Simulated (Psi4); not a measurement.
# USCAN/cc-pV5Z (density fitting, sweep point 4) run of GeH2Cl (SMILES [Cl][GeH2])

What is the vertical ionisation energy of GeH2Cl at USCAN/cc-pV5Z (density fitting, sweep point 4)? Input form: a Python script.

The calculation is run with Psi4 1.11.

## Step 1: The structure to begin with

GeH2Cl: 4 atoms, total charge 0, spin state doublet. SMILES: `[Cl][GeH2]`. The shape is that of a PBE0-D4/def2-TZVP optimisation.

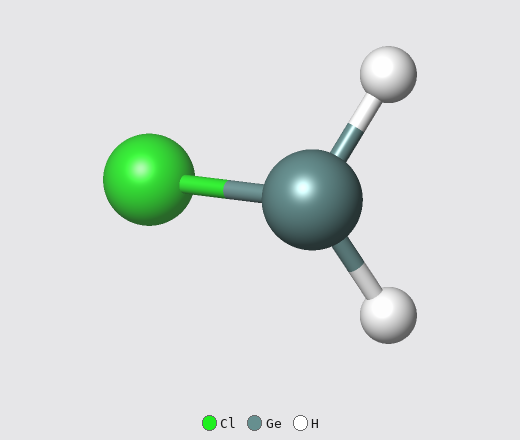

The structure, seen from a chosen angle (chlorine green, germanium teal, hydrogen white).

## Step 2: The energy at USCAN/cc-pV5Z (density fitting, sweep point 4)

File calc.py:

```python
import psi4

psi4.set_memory(1600000000)
psi4.set_num_threads(1)
psi4.core.set_output_file('psi4.out', False)

m = psi4.geometry("""
0 2
Cl    -1.562900     0.305200     0.993500
Ge     0.106700    -0.451100    -0.141600
H      0.072700     0.259600    -1.514200
H      1.383400    -0.113700     0.662300
units angstrom
symmetry c1
""")

options = {'reference': 'uks', 'puream': True, 'scf_type': 'df', 'dft_radial_points': 99, 'dft_spherical_points': 590, 'maxiter': 150}
psi4.set_options(options)

E, wfn = psi4.energy("scan/cc-pV5Z", molecule=m, return_wfn=True)
print(f'scan/cc-pV5Z energy: {E:.10f} Eh')
for k, v in sorted(psi4.core.scalar_variables().items()):
    print(f'{k:45s} {v:18.10f}')
```

Launch:

```
$ python calc.py
```

psi4.out:

```text
[...]
  Running in c1 symmetry.
[...]
  Nuclear repulsion =  161.647276263878894
[...]
  Multiplicity = 2
[...]
  Nalpha       = 26
  Nbeta        = 25
[...]
    Number of basis functions: 309
[...]
   @DF-UKS iter   1: -2536.48630930846684   -9.65860e-01   1.27119e-02 DIIS/ADIIS
[...]
   @DF-UKS iter  10: -2538.66823099389740   -1.58900e-07   6.28603e-07 DIIS
[...]
   @S^2 Observed:                7.533250262E-01
[...]
    Orbital Energies [Eh]
    ---------------------
    Alpha Occupied:
       1A   -398.268763     2A   -101.210986     3A    -49.629366
       4A    -44.110876     5A    -44.109868     6A    -44.108457
       7A     -9.363257     8A     -7.106566     9A     -7.101554
      10A     -7.100138    11A     -6.187562    12A     -4.338378
      13A     -4.335485    14A     -4.331746    15A     -1.151360
      16A     -1.149937    17A     -1.146874    18A     -1.146130
      19A     -1.144744    20A     -0.783303    21A     -0.529872
      22A     -0.363190    23A     -0.360600    24A     -0.317796
      25A     -0.291537    26A     -0.218149
    Alpha Virtual:
[...]
  @DF-UKS Final Energy: -2538.66823099389740
   => Energetics <=
    Nuclear Repulsion Energy =            161.6472762638788936
    One-Electron Energy =               -3854.0390800621735252
    Two-Electron Energy =                1261.9903155118754512
    DFT Exchange-Correlation Energy =    -108.2667427074778033
    Empirical Dispersion Energy =           0.0000000000000000
    VV10 Nonlocal Energy =                  0.0000000000000000
    Total Energy =                      -2538.6682309938973958
[...]
 Multipole Moments:
 ------------------------------------------------------------------------------------
     Multipole            Electronic (a.u.)      Nuclear  (a.u.)        Total (a.u.)
 ------------------------------------------------------------------------------------
 L = 1.  Multiply by 2.5417464519 to convert [e a0] to [Debye]
 Dipole X            :          2.1765618           -1.6412928            0.5352690
 Dipole Y            :         -2.5901585            2.3769490           -0.2132094
 Dipole Z            :         -1.7547079            1.3958697           -0.3588381
 Magnitude           :                                                    0.6787754
[...]
```

Standard output:

```text
scan/cc-pV5Z energy: -2538.6682309939 Eh
CURRENT ENERGY                                  -2538.6682309939
CURRENT REFERENCE ENERGY                        -2538.6682309939
DD SOLVATION ENERGY                                 0.0000000000
DFT FUNCTIONAL TOTAL ENERGY                     -2538.6682309939
DFT TOTAL ENERGY                                -2538.6682309939
DFT VV10 ENERGY                                     0.0000000000
DFT XC ENERGY                                    -108.2667427075
GRID ELECTRONS ALPHA                               25.9999999619
GRID ELECTRONS BETA                                24.9999999761
GRID ELECTRONS TOTAL                               50.9999999380
NUCLEAR REPULSION ENERGY                          161.6472762639
ONE-ELECTRON ENERGY                             -3854.0390800622
PCM POLARIZATION ENERGY                             0.0000000000
PE ENERGY                                           0.0000000000
SCF ITERATION ENERGY                            -2538.6682309939
SCF ITERATIONS                                     10.0000000000
SCF TOTAL ENERGY                                -2538.6682309939
TWO-ELECTRON ENERGY                              1261.9903155119
XC GRID RADIAL POINTS                              99.0000000000
XC GRID SPHERICAL POINTS                          590.0000000000
XC GRID TOTAL POINTS                           223999.0000000000
```

It took 4.5 min on 1 thread of Intel Xeon Platinum 8259CL at 2.50GHz (Skylake/Cascade Lake), shared host; peak memory 2.3 GiB.

## Step 3: The singlet cation at the same level

File job.py:

```python
import psi4

psi4.set_memory('1600 MB')
psi4.set_num_threads(1)
psi4.set_output_file('run.log', False)

geom = psi4.geometry("""
1 1
Cl    -1.562900     0.305200     0.993500
Ge     0.106700    -0.451100    -0.141600
H      0.072700     0.259600    -1.514200
H      1.383400    -0.113700     0.662300
symmetry c1
""")

psi4.set_options(dict(basis='cc-pV5Z', puream=True, scf_type='df', dft_radial_points=99, dft_spherical_points=590))

E, wfn = psi4.energy('SCAN', return_wfn=True)
print(f'SCAN energy: {E:.10f} Eh')
for k, v in sorted(psi4.core.scalar_variables().items()):
    print(f'{k:45s} {v:18.10f}')
```

Launch:

```
$ python job.py
```

run.log:

```text
[...]
  Running in c1 symmetry.
[...]
  Nuclear repulsion =  161.647276263878894
[...]
  Multiplicity = 1
[...]
  Nalpha       = 25
  Nbeta        = 25
[...]
    Number of basis functions: 309
[...]
   @DF-RKS iter   1: -2536.21957766162359   -6.99128e-01   1.25825e-02 ADIIS/DIIS
[...]
   @DF-RKS iter  10: -2538.33547470910071   -9.55629e-08   8.30522e-07 DIIS
[...]
    Orbital Energies [Eh]
    ---------------------
    Doubly Occupied:
       1A   -398.564694     2A   -101.467978     3A    -49.923948
       4A    -44.407257     5A    -44.403161     6A    -44.401129
       7A     -9.617420     8A     -7.361580     9A     -7.356544
      10A     -7.352895    11A     -6.480873    12A     -4.636306
      13A     -4.626229    14A     -4.621257    15A     -1.443872
      16A     -1.442907    17A     -1.439592    18A     -1.432650
      19A     -1.432549    20A     -1.023913    21A     -0.778300
      22A     -0.602747    23A     -0.601857    24A     -0.550410
      25A     -0.521921
[...]
  @DF-RKS Final Energy: -2538.33547470910071
   => Energetics <=
    Nuclear Repulsion Energy =            161.6472762638788936
    One-Electron Energy =               -3840.1109101229467342
    Two-Electron Energy =                1248.0737856157923034
    DFT Exchange-Correlation Energy =    -107.9456264658245033
    Empirical Dispersion Energy =           0.0000000000000000
    VV10 Nonlocal Energy =                  0.0000000000000000
    Total Energy =                      -2538.3354747091007084
[...]
 Multipole Moments:
 ------------------------------------------------------------------------------------
     Multipole            Electronic (a.u.)      Nuclear  (a.u.)        Total (a.u.)
 ------------------------------------------------------------------------------------
 L = 1.  Multiply by 2.5417464519 to convert [e a0] to [Debye]
 Dipole X            :          2.4768411           -1.6412928            0.8355483
 Dipole Y            :         -2.8172136            2.3769490           -0.4402646
 Dipole Z            :         -1.9745182            1.3958697           -0.5786485
 Magnitude           :                                                    1.1076136
[...]
```

On the terminal:

```text
SCAN energy: -2538.3354747091 Eh
CURRENT ENERGY                                  -2538.3354747091
CURRENT REFERENCE ENERGY                        -2538.3354747091
DD SOLVATION ENERGY                                 0.0000000000
DFT FUNCTIONAL TOTAL ENERGY                     -2538.3354747091
DFT TOTAL ENERGY                                -2538.3354747091
DFT VV10 ENERGY                                     0.0000000000
DFT XC ENERGY                                    -107.9456264658
GRID ELECTRONS ALPHA                               24.9999999748
GRID ELECTRONS BETA                                24.9999999748
GRID ELECTRONS TOTAL                               49.9999999496
NUCLEAR REPULSION ENERGY                          161.6472762639
ONE-ELECTRON ENERGY                             -3840.1109101229
PCM POLARIZATION ENERGY                             0.0000000000
PE ENERGY                                           0.0000000000
SCF ITERATION ENERGY                            -2538.3354747091
SCF ITERATIONS                                     10.0000000000
SCF TOTAL ENERGY                                -2538.3354747091
TWO-ELECTRON ENERGY                              1248.0737856158
XC GRID RADIAL POINTS                              99.0000000000
XC GRID SPHERICAL POINTS                          590.0000000000
XC GRID TOTAL POINTS                           223999.0000000000
```

Run time: 3.5 min. Hardware: 1 thread of Intel Xeon Platinum 8259CL at 2.50GHz (Skylake/Cascade Lake), shared host; peak memory 2.3 GiB.

## Step 4: Outcome

Level: USCAN/cc-pV5Z (density fitting, sweep point 4).

| quantity | value |
| --- | --- |
| doublet GeH2Cl: total energy | -2538.66823 Eh |
| doublet GeH2Cl: dipole moment | 1.73 D |
| doublet GeH2Cl: HOMO energy (highest over α and β) | -5.94 eV |
| doublet GeH2Cl: LUMO energy (lowest over α and β) | -3.91 eV |
| doublet GeH2Cl: ⟨S²⟩ | 0.753 |
| singlet cation: total energy | -2538.33547 Eh |
| singlet cation: HOMO energy | -14.20 eV |
| singlet cation: LUMO energy | -12.00 eV |
| singlet cation: HOMO–LUMO gap | 2.20 eV |
| vertical ionisation energy (to the singlet cation) | 9.055 eV |

**Reading.** The vertical ionisation energy comes to 9.05 eV (209 kcal/mol). Only the singlet of the ionised species was computed; a triplet could lie lower.
